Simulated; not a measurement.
# Sn on Al(111), ontop start, 2x2 cell: work function, bands and core levels, part 5 of 5

Wanted: core-level shifts and unfolded surface bands for Sn on Al(111), ontop start, 2x2 cell.

DFT, PBE, plane-wave PAW, default files, scalar-relativistic (the session's first sound run).

So far, work function, upper face (eV): step 2 (the clean face, PBE) 4.02; step 3 (relaxation, PBE) 4.25; step 4 (layer-resolved bands, DOS and potential, PBE) 4.25; step 5 (with spin–orbit coupling, PBE spin-orbit) 4.25.

## 6. Core holes

This step: DFT, PBE, plane-wave PAW, default files, scalar-relativistic.

XPS shifts tell sites apart. Each chosen atom gets a core hole in a self-consistent pass of its own.

Input file input.yaml:

```yaml
crystal:
  lattice:
    - [5.713422792, 0.0, 0.0]
    - [2.856711396, 4.9479692804, 0.0]
    - [0.0, 0.0, 24.5474852626]
  atoms:
    - { symbol: Sn_h, position: [0.3317555093, -0.1663797934, 0.6792270162] }
    - { symbol: Al_h, position: [-0.0130810296, 0.0062718658, 0.5899530751] }
    - { symbol: Al, position: [0.5067879352, 0.0059872195, 0.5901691063] }
    - { symbol: Al_h, position: [-0.0002648367, 0.5002561831, 0.588336274] }
    - { symbol: Al, position: [0.507177353, 0.4853885325, 0.5897254984] }
    - { symbol: Al, position: [0.8347812416, 0.3336831604, 0.4942927689] }
    - { symbol: Al, position: [0.331808664, 0.3336220459, 0.494373147] }
    - { symbol: Al, position: [0.8343347312, 0.8313722796, 0.4943510658] }
    - { symbol: Al, position: [0.3333584264, 0.833420543, 0.4954191091] }
    - { symbol: Al_h, position: [0.166666667, 0.166666667, 0.400549995] }
    - { symbol: Al, position: [0.666666667, 0.166666667, 0.400549995] }
    - { symbol: Al, position: [0.166666667, 0.666666667, 0.400549995] }
    - { symbol: Al, position: [0.666666667, 0.666666667, 0.400549995] }
    - { symbol: Al, position: [0.0, 0.0, 0.305530278] }
    - { symbol: Al, position: [0.5, 0.0, 0.305530278] }
    - { symbol: Al, position: [0.0, 0.5, 0.305530278] }
    - { symbol: Al, position: [0.5, 0.5, 0.305530278] }
kpoints:
  mp_grid: { grid: [12, 12, 1] }
scf:
  occupations: { method: fermi_dirac, width: 0.05 }
  n_extra_bands: 14
hamiltonian:
  xc: pbe
  pseudopotentials: { kind: paw }
output:
  forces: true
  write_potential: true
  volumetric_format: []
  core_levels:
    shells: { Sn_h: "3d", Al_h: "2p" }
    counted_from: fermi_level
    add_spin: false
efield:
  axis: 3
  dipole_correction: true
```

On the command line:

```console
dft run input.yaml --threads 4 --pin off --max-ram 12288MiB --backend cpu --events-out ev --progress --plain --runs-dir out
```

Numbers of over 12 decimals in the logs are rounded to 6 here.

Output:

```text
[...]
Crystal: 17 atoms, lattice volume = 693.953 Å³
Basis set: ecut = 420 eV, 13595 PW (Γ), exchange–correlation on 80×80×360 points (8 copies of the dense FFT grid, shifted against one another)
Bands: 45, of which v1, the nominal top of the filled ones, is band 31 counted from 1 (30 counted from 0)
Symmetry: 1 space group operations
[...]
k-points: 74 of 144 (time reversal used)
[...]
SCF iter   1: F=—  HF=-14621.168086 eV  |F-HF|=—  |Δ(HF+E_count)|=         —  Δρ=1.65e-3  dr2=2.71e-1  ethr=1.77e-3  p=-0.023 e·Å  D=-6.01e-3 V/Å  ΔV_dip=0.15 eV  dr2_dipole=5.20e-2  V_vac-E_F(+/−)=4.08/3.93 eV  ⟨swp⟩=9.9  Hψ=19292  notcnv=0  defer=25
[...]
SCF iter   7: F=-14621.152277 eV  HF=-14621.152277 eV  |F-HF|=3.27e-9  |Δ(HF+E_count)|=   1.63e-7  Δρ=1.09e-6  dr2=3.48e-8  ethr=1.61e-10  p=-0.020 e·Å  D=-5.24e-3 V/Å  ΔV_dip=0.13 eV  dr2_dipole=6.79e-10  V_vac-E_F(+/−)=4.25/4.12 eV  ⟨swp⟩=26.3  Hψ=31494  notcnv=0
SCF 1 converged in 7 iterations: F = -14621.152277 eV  dr2 = 3.48e-8
[...]
── core hole 1/4: 3d of Sn_h 0 ──
── 3d of Sn_h 0: 483.941 eV over the cell without the hole, in 9 iterations ──
── core hole 2/4: 2p of Al_h 1 ──
── 2p of Al_h 1: 72.842 eV over the cell without the hole, in 9 iterations ──
── core hole 3/4: 2p of Al_h 3 ──
── 2p of Al_h 3: 72.895 eV over the cell without the hole, in 9 iterations ──
── core hole 4/4: 2p of Al_h 9 ──
── 2p of Al_h 9: 72.892 eV over the cell without the hole, in 9 iterations ──
SCF converged after 7 iterations
Free energy (F): -14621.152277 eV
[...]
Internal energy: -14621.072319 eV  (E = F + TS)
E sigma→0 (E₀):  -14621.112298 eV
Entropy (-TS):   -0.079958 eV (-4.703 meV/atom)
Fermi energy:    1.045980 eV
Dipole field:    D = -0.005220 V/Å  (p = -0.020019 e·Å, saw-weighted, corrected)
Work function:   Φ+ = 4.2461 eV   Φ− = 4.1179 eV
[...]
--- Forces (eV/Å), atoms counted from 1 ---
  atom   1  Sn_h     0.00512860    -0.02301102     0.05845304
  atom   2  Al_h    -0.04112737     0.02321925     0.00448605
  atom   3  Al       0.03484687     0.02160897     0.00318006
  atom   4  Al_h     0.00249667    -0.01185118     0.04785494
  atom   5  Al       0.00167602    -0.00798660     0.04273889
  atom   6  Al      -0.00350574     0.00946256     0.03882085
  atom   7  Al      -0.00098438     0.00751644     0.03545579
  atom   8  Al      -0.00237666    -0.00307850     0.03809680
  atom   9  Al       0.00238242    -0.01139135     0.03698888
  atom  10  Al_h     0.00108640    -0.00497287    -0.01193951
  atom  11  Al       0.00006118    -0.00105411     0.03500248
  atom  12  Al       0.00331501     0.00009339    -0.00400606
  atom  13  Al      -0.00356281     0.00131610    -0.00737278
  atom  14  Al       0.01434665    -0.00756571    -0.05595108
  atom  15  Al      -0.01406150    -0.00850472    -0.05547669
  atom  16  Al      -0.00074965    -0.00007306    -0.15062802
  atom  17  Al       0.00102773     0.01627362    -0.05573801
  max |Σ_I F_I| component: 3.44e-5 eV/Å
--- Band table (eV; the first three rows and the last of 74) ---
  k-point 0: bands = [... 27 lower, -1.1579, -0.9650, 0.3762, 0.3813, 0.5530, 0.7753, 0.9812, 1.0706, ... 10 higher]
  k-point 1: bands = [... 27 lower, -0.7991, -0.4732, -0.0033, 0.2456, 0.4171, 0.7395, 1.1437, 1.2653, ... 10 higher]
  k-point 2: bands = [... 27 lower, -0.5201, -0.2485, 0.1324, 0.1689, 0.6072, 0.8832, 1.1680, 1.5010, ... 10 higher]
  k-point 73: bands = [... 27 lower, 0.4827, 0.8409, 0.8879, 1.3218, 1.4695, 1.5760, 1.6073, 1.7721, ... 10 higher]
--- Core levels from the Fermi level (as output.core_levels.counted_from types it; a hole's nearest image at 5.7 Å) ---
  the holes have no spin, as output.core_levels.add_spin types it
  atom         alike  shell      binding/eV   shift/eV difference/eV images/eV   SCF
  Sn_h 0           1     3d         483.941     +0.000       483.941         –     9
  Al_h 1           1     2p          72.842     +0.000        72.842         –     9
  Al_h 3           1     2p          72.895     +0.053        72.895         –     9
  Al_h 9           1     2p          72.892     +0.050        72.892         –     9
  the dataset of Sn_h with a 3d hole: scattering error 0.004 eV; free atom: scalar-relativistic, large and small components
  the two lines of Sn_h's 3d: 3d3/2 +5.041 eV and 3d5/2 -3.361 eV off its levels, 2 : 3 in strength
  the dataset of Al_h with a 2p hole: scattering error 0.001 eV (0.004 eV in the local channel); free atom: scalar-relativistic, large and small components
  the two lines of Al_h's 2p: 2p1/2 +0.276 eV and 2p3/2 -0.138 eV off its levels, 1 : 2 in strength
```

Wall time 7.3 min (4 threads of Arm Neoverse V1, shared host); peak memory 2.3 GiB; 29 min of CPU time.

Numbers from this step:

- free energy: -14621.1523 eV
- energy at zero smearing: -14621.1123 eV
- smearing term TS: 0.07996 eV
- work function, upper face: 4.246 eV
- work function, lower face: 4.117 eV

Each level is the free energy with the hole less that without it. The electron goes to the Fermi level, so the difference is a binding energy from E_F. The hole's nearest image is 5.7 Å away, and the holes carry no spin, so absolute levels are rough.

```csv
atom,region,shell,level (eV),shift (eV),"potential at nucleus, shift (V)",j lines (eV),doubts
Sn1,adsorbate,3d,483.94,-,+0.00,488.98 / 480.58,-
Al2,layer 1,2p,72.84,-0.05,-0.07,73.12 / 72.70,-
Al4,layer 1,2p,72.89,+0.00,+0.09,73.17 / 72.76,-
Al10,layer 3,2p,72.89,+0.00,+0.00,73.17 / 72.75,-
```

Levels of p, d and f shells are means over their two j lines, weighted by degeneracy; the splitting comes from the atom's own solve. Shifts count from the last listed atom of each element. A higher potential at the nucleus binds core electrons more tightly, so that column is a rough initial-state shift.

The Al 2p lines of the listed atoms alone (other atoms of the cell aren't counted), as Gaussians 0.8 eV wide, no depth weighting. Table of intensity by Al 2p level; read off at these points:

| Al 2p level (eV) | intensity (%) |
| --- | --- |
| 71.40 | 0.0350 |
| 71.60 | 0.296 |
| 71.80 | 1.77 |
| 72.00 | 7.58 |
| 72.20 | 23.2 |
| 72.40 | 51.0 |
| 72.60 | 82.2 |
| 72.80 | 99.4 |
| 72.84 | 100.0 |
| 73.00 | 93.1 |
| 73.20 | 69.6 |
| 73.40 | 41.7 |
| 73.60 | 19.6 |
| 73.80 | 6.99 |
| 74.00 | 1.84 |
| 74.20 | 0.352 |
| 74.40 | 0.0481 |
| 74.60 | 0.00468 |

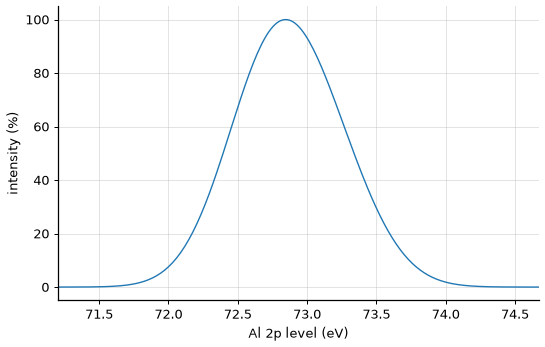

Intensity, plotted against Al 2p level.

## 7. Without the dipole correction

Leaving out the dipole correction shows the spurious field between unlike faces.

Input file input.yaml:

```yaml
crystal:
  lattice:
    - [5.713422792, 0.0, 0.0]
    - [2.856711396, 4.9479692804, 0.0]
    - [0.0, 0.0, 24.5474852626]
  atoms:
    - { symbol: Sn, position: [0.3317555093, -0.1663797934, 0.6792270162] }
    - { symbol: Al, position: [-0.0130810296, 0.0062718658, 0.5899530751] }
    - { symbol: Al, position: [0.5067879352, 0.0059872195, 0.5901691063] }
    - { symbol: Al, position: [-0.0002648367, 0.5002561831, 0.588336274] }
    - { symbol: Al, position: [0.507177353, 0.4853885325, 0.5897254984] }
    - { symbol: Al, position: [0.8347812416, 0.3336831604, 0.4942927689] }
    - { symbol: Al, position: [0.331808664, 0.3336220459, 0.494373147] }
    - { symbol: Al, position: [0.8343347312, 0.8313722796, 0.4943510658] }
    - { symbol: Al, position: [0.3333584264, 0.833420543, 0.4954191091] }
    - { symbol: Al, position: [0.166666667, 0.166666667, 0.400549995] }
    - { symbol: Al, position: [0.666666667, 0.166666667, 0.400549995] }
    - { symbol: Al, position: [0.166666667, 0.666666667, 0.400549995] }
    - { symbol: Al, position: [0.666666667, 0.666666667, 0.400549995] }
    - { symbol: Al, position: [0.0, 0.0, 0.305530278] }
    - { symbol: Al, position: [0.5, 0.0, 0.305530278] }
    - { symbol: Al, position: [0.0, 0.5, 0.305530278] }
    - { symbol: Al, position: [0.5, 0.5, 0.305530278] }
kpoints:
  mp_grid: { grid: [12, 12, 1] }
scf:
  occupations: { method: fermi_dirac, width: 0.05 }
  n_extra_bands: 19
hamiltonian:
  xc: pbe
  pseudopotentials: { kind: paw }
output:
  forces: true
  write_potential: true
  volumetric_format: []
  dos:
    projected:
      site_lists:
        adsorbate: [0]
        layer_1: [1, 2, 3, 4]
        layer_2: [5, 6, 7, 8]
        layer_3: [9, 10, 11, 12]
        other_layers: [13, 14, 15, 16]
    de: 0.05
    e_range: [-30, 12]
    method: { smearing: { sigma: 0.15, scheme: gaussian } }
```

Output:

```text
[...]
Crystal: 17 atoms, lattice volume = 693.953 Å³
Basis set: ecut = 420 eV, 13595 PW (Γ), exchange–correlation on 80×80×360 points (8 copies of the dense FFT grid, shifted against one another)
Bands: 50, of which v1, the nominal top of the filled ones, is band 31 counted from 1 (30 counted from 0)
Symmetry: 1 space group operations
[...]
k-points: 74 of 144 (time reversal used)
[...]
SCF iter   1: F=—  HF=-14621.166262 eV  |F-HF|=—  |Δ(HF+E_count)|=         —  Δρ=1.62e-3  dr2=1.51e-1  ethr=1.77e-3  ⟨swp⟩=9.3  Hψ=20647  notcnv=0  defer=211
[...]
SCF iter   7: F=-14621.152380 eV  HF=-14621.152380 eV  |F-HF|=5.73e-10  |Δ(HF+E_count)|=   9.05e-8  Δρ=1.13e-6  dr2=3.38e-8  ethr=1.61e-10  ⟨swp⟩=35.5  Hψ=38023  notcnv=0
SCF 1 converged in 7 iterations: F = -14621.152380 eV  dr2 = 3.38e-8
[...]
SCF converged after 7 iterations
Free energy (F): -14621.152380 eV
[...]
Internal energy: -14621.072446 eV  (E = F + TS)
E sigma→0 (E₀):  -14621.112413 eV
Entropy (-TS):   -0.079935 eV (-4.702 meV/atom)
Fermi energy:    1.047689 eV
[...]
--- Forces (eV/Å), atoms counted from 1 ---
  atom   1  Sn     0.00513015    -0.02300239     0.05720146
  atom   2  Al    -0.04093648     0.02311253     0.00500191
  atom   3  Al     0.03465545     0.02150230     0.00369043
  atom   4  Al     0.00249422    -0.01185506     0.04749541
  atom   5  Al     0.00167593    -0.00777786     0.04324292
  atom   6  Al    -0.00347932     0.00947550     0.03864367
  atom   7  Al    -0.00101002     0.00752925     0.03528081
  atom   8  Al    -0.00237631    -0.00310664     0.03791742
  atom   9  Al     0.00238346    -0.01138820     0.03726108
  atom  10  Al     0.00108578    -0.00492988    -0.01176086
  atom  11  Al     0.00006181    -0.00105408     0.03502702
  atom  12  Al     0.00327662     0.00007190    -0.00382686
  atom  13  Al    -0.00352510     0.00129430    -0.00719433
  atom  14  Al     0.01431560    -0.00754802    -0.05600146
  atom  15  Al    -0.01403044    -0.00848731    -0.05552722
  atom  16  Al    -0.00074943    -0.00007232    -0.15065697
  atom  17  Al     0.00102799     0.01623778    -0.05579052
  max |Σ_I F_I| component: 3.92e-6 eV/Å
--- Band table (eV; the first three rows and the last of 74) ---
  k-point 0: bands = [... 27 lower, -1.1561, -0.9633, 0.3780, 0.3830, 0.5540, 0.7776, 0.9831, 1.0724, ... 15 higher]
  k-point 1: bands = [... 27 lower, -0.7974, -0.4715, -0.0017, 0.2474, 0.4187, 0.7415, 1.1454, 1.2670, ... 15 higher]
  k-point 2: bands = [... 27 lower, -0.5184, -0.2468, 0.1339, 0.1708, 0.6089, 0.8853, 1.1696, 1.5027, ... 15 higher]
  k-point 73: bands = [... 27 lower, 0.4844, 0.8426, 0.8894, 1.3235, 1.4712, 1.5777, 1.6085, 1.7740, ... 15 higher]
```

The job ended after 92 s (4 threads; peak memory 2.3 GiB).

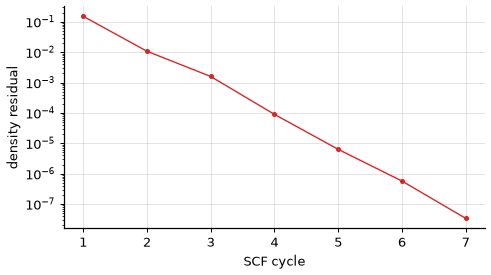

Residual by cycle in this run.

The run finished; it serves as a test, and its numbers are not taken as the result.

## 8. Other settings: hamiltonian.xc = "r2scan"

This step: DFT, r²SCAN, plane-wave PAW, default files, scalar-relativistic; changed: hamiltonian.xc = "r2scan".

Some settings are changed to see whether the read-outs move.

input.yaml, as its differences from that of step 7:

```diff
@@ -29,3 +29,3 @@
 hamiltonian:
-  xc: pbe
+  xc: r2scan
   pseudopotentials: { kind: paw }
@@ -46 +46,4 @@
     method: { smearing: { sigma: 0.15, scheme: gaussian } }
+efield:
+  axis: 3
+  dipole_correction: true
```

Output:

```text
[...]
Crystal: 17 atoms, lattice volume = 693.953 Å³
Basis set: ecut = 500 eV, 17717 PW (Γ), exchange–correlation on 180×180×720 points (64 copies of the dense FFT grid, shifted against one another)
Bands: 50, of which v1, the nominal top of the filled ones, is band 31 counted from 1 (30 counted from 0)
Symmetry: 1 space group operations
[...]
k-points: 74 of 144 (time reversal used)
[...]
SCF iter   1: F=—  HF=-14681.501892 eV  |F-HF|=—  |Δ(HF+E_count)|=         —  Δρ=2.99e-3  dr2=3.47e-1  dr2_τ=6.20e-2  ethr=1.77e-3  p=-0.023 e·Å  D=-6.01e-3 V/Å  ΔV_dip=0.15 eV  dr2_dipole=8.75e-3  V_vac-E_F(+/−)=4.07/3.92 eV  ⟨swp⟩=8.9  Hψ=20835  notcnv=0  defer=252
[...]
SCF iter   8: F=-14681.580851 eV  HF=-14681.580851 eV  |F-HF|=1.28e-8  |Δ(HF+E_count)|=   2.33e-8  Δρ=1.33e-6  dr2=2.47e-8  dr2_τ=5.51e-10  ethr=1.61e-10  p=-0.039 e·Å  D=-1.03e-2 V/Å  ΔV_dip=0.25 eV  dr2_dipole=5.89e-9  V_vac-E_F(+/−)=4.42/4.17 eV  ⟨swp⟩=17.0  Hψ=27347  notcnv=0
SCF 1 converged in 8 iterations: F = -14681.580851 eV  dr2 = 2.47e-8
[...]
SCF converged after 8 iterations
Free energy (F): -14681.580851 eV
[...]
Internal energy: -14681.506473 eV  (E = F + TS)
E sigma→0 (E₀):  -14681.543662 eV
Entropy (-TS):   -0.074378 eV (-4.375 meV/atom)
Fermi energy:    0.984868 eV
Dipole field:    D = -0.010236 V/Å  (p = -0.039255 e·Å, saw-weighted, corrected)
Work function:   Φ+ = 4.4178 eV   Φ− = 4.1665 eV
[...]
--- Forces (eV/Å), atoms counted from 1 ---
  atom   1  Sn     0.00582239    -0.02278884    -0.16085977
  atom   2  Al     0.01152536    -0.00750755    -0.03780883
  atom   3  Al    -0.01849067    -0.00900624    -0.04124023
  atom   4  Al     0.00294884    -0.01267388    -0.12064087
  atom   5  Al     0.00173265     0.05433025     0.00031018
  atom   6  Al    -0.00487065     0.00930568     0.03921830
  atom   7  Al    -0.00024351     0.00746109     0.03551796
  atom   8  Al    -0.00242260    -0.00199719     0.03847939
  atom   9  Al     0.00233121    -0.01202774     0.01659822
  atom  10  Al     0.00105164     0.00063892    -0.01013695
  atom  11  Al     0.00018396    -0.00132765     0.03677898
  atom  12  Al    -0.00180257    -0.00282455    -0.00217991
  atom  13  Al     0.00153120    -0.00164545    -0.00566937
  atom  14  Al     0.01061515    -0.00531878     0.07981384
  atom  15  Al    -0.01025884    -0.00644266     0.08039276
  atom  16  Al    -0.00088301    -0.00003247    -0.02844660
  atom  17  Al     0.00122966     0.01185712     0.07989754
  max |Σ_I F_I| component: 2.47e-5 eV/Å
--- Band table (eV; the first three rows and the last of 74) ---
  k-point 0: bands = [... 27 lower, -1.3022, -1.0840, 0.3050, 0.3105, 0.4979, 0.7219, 0.9893, 1.0698, ... 15 higher]
  k-point 1: bands = [... 27 lower, -0.9475, -0.6037, -0.0655, 0.1807, 0.3861, 0.6695, 1.1209, 1.2569, ... 15 higher]
  k-point 2: bands = [... 27 lower, -0.6722, -0.3538, 0.0872, 0.1148, 0.5470, 0.8277, 1.0861, 1.4652, ... 15 higher]
  k-point 73: bands = [... 27 lower, 0.4044, 0.7615, 0.8236, 1.2631, 1.4313, 1.5493, 1.6381, 1.7728, ... 15 higher]
```

Elapsed: 3.5 min, on 4 threads; peak memory 3.9 GiB.

This step gave:

* free energy: -14681.5809 eV
* energy at zero smearing: -14681.5437 eV
* smearing term TS: 0.07438 eV
* Fermi energy: 0.9849 eV
* share of occupied states in no projected shell: 0.0144 of the occupied states in the window
* DOS at the Fermi level: 9.021 states/eV/cell
* work function, upper face: 4.418 eV
* work function, lower face: 4.166 eV

The DOS has structure finer than the step of the table below, so its rows give means over 2 eV, whole bins alone (the curve runs from -23.8 to 3.73 eV). Peaks (eV: height): total -21.8: 35.6, 2.7: 10.1; Al 3p -3.1: 5.58, -2.6: 5.38, 2.6: 5.56, 3.4: 5.57; Al 3s -0.5: 2.08, 2.1: 2.12, 2.7: 2.61, 3.4: 2.17; Sn 5p -1.4: 0.782, -0.1: 1.46, 1.2: 0.779, 2.5: 0.896; Sn 5s -8.4: 0.422, -7.9: 0.310, -7.4: 0.559, -4.8: 0.295.

Table of DOS by E, zero at the Fermi level; means over each step; values in states/eV/cell:

```
E (eV)  total    Al 3p    Al 3s    Sn 5p    Sn 5s    Sn 4d
   -22   5.00  0.00563  0.00196   2.5e-5   1.0e-6     4.99
   -20      0        0        0        0        0        0
   -18      0        0        0        0        0        0
   -16      0        0        0        0        0        0
   -14      0        0        0        0        0        0
   -12  0.306   0.0939    0.208  0.00152  0.00221        0
   -10   2.07     1.14    0.852   0.0169   0.0521   3.0e-4
    -8   3.77     2.28     1.13   0.0268    0.310   5.6e-4
    -6   4.28     2.72     1.31   0.0251    0.183   5.0e-4
    -4   5.62     3.74     1.52    0.133    0.156   9.7e-4
    -2   6.37     4.17     1.41    0.512    0.118  0.00119
     0   7.23     4.29     1.79    0.746   0.0206   6.3e-4
     2   7.99     4.52     2.01    0.679   0.0127   4.8e-4
```

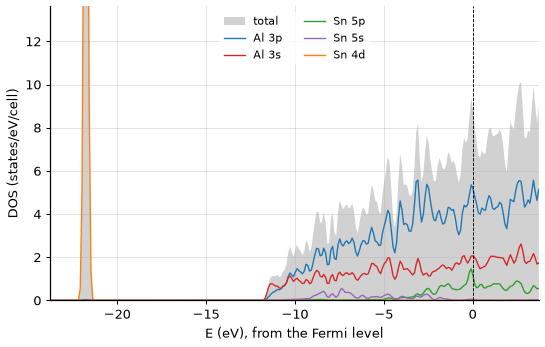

DOS against E. The peaks of deep states run off the scale.

The two runs compared:

```csv
quantity,this run,base run,difference
"work function, upper face (eV)",4.4184,4.2461,0.172
"work function, lower face (eV)",4.1657,4.1175,0.0482
DOS at the Fermi level (states/eV/cell),9.0205,9.6598,-0.639
```

One result that differs is the work function, upper face, 4.42 eV against 4.25 eV.

The work function move by 0.17 eV at most against the base run.

## 9. Results

```json
{"work function": "4.25 eV (other face 4.12 eV)", "change from the clean face": "+0.22 eV", "Al core shifts among the listed atoms, from the last listed one": "-0.05 to +0.00 eV"}
```

The Fermi level of Sn on Al(111), ontop start, 2x2 cell lies 4.25 eV (other face 4.12 eV) below the vacuum, a change of +0.22 eV from the clean face. No level with weight over 0.3 between −3.0 and 3.0 eV at the labelled points has over 60 % of its weight in the top region and under 6 % in the middle, the test used here for a surface state; levels near these limits can still be surface states of a thicker slab. The group slid 1.6 Å sideways from its starting site. After relaxation Sn1 stands 2.20 Å above the top layer, bonded to 3 Al atoms at 2.78 Å. The bare lower face differs from the lower face of the clean 1×1 slab by 0.09 eV, a measure of the error from mesh and slab. Core shifts: Al -0.05 to +0.00 eV. At 21.2 eV the valence spectrum has its highest listed peaks within 10.8 eV at 0.2 eV (Sn 5p), 1.3 eV (Sn 5p) and 2.2 eV (Sn 5p). At 1486.7 eV the valence spectrum has its highest listed peaks within 13 eV at 0.2 eV (Sn 5p), 1.6 eV (mixed, Al 3s leading), 2.4 eV (mixed, Al 3s leading), 4.5 eV (Al 3s) and 6.9 eV (mixed, Sn 5s leading), and the deeper Sn 4d line at 21.1 eV is higher still (without the spin–orbit splitting that a measurement shows). The shell named is the one with most of the intensity, cross sections included, not always the one with most states there. In the main run, from 1486.7 eV towards hard X-rays the Sn 5s share grows by 16 points, as its cross section falls more slowly with photon energy than those of the shells it gains on. With spin-orbit coupling on, the work function stays within 0.02 eV. Semilocal functionals put filled localised shells such as Sn 4d too near the top of the filled states. The slab's own atoms span 7.0 Å, so bulk bands appear as a few quantum-well levels, and states of the two faces can mix.

[Logs are printed without paths, hosts, clocks, repeated set-up lines and the standing remarks that a program may print on its own settings, such as how far it seeks lower states.]

[Hosts, paths, dates, database ids (printed as entryN), source tags and the programs' standing remarks are cut or masked in the printed files.]

[Maps of the electrostatic potential energy from the program leave out the sawtooth potential of an applied field or a dipole correction, so their vacuum need not be flat; work functions include it.]
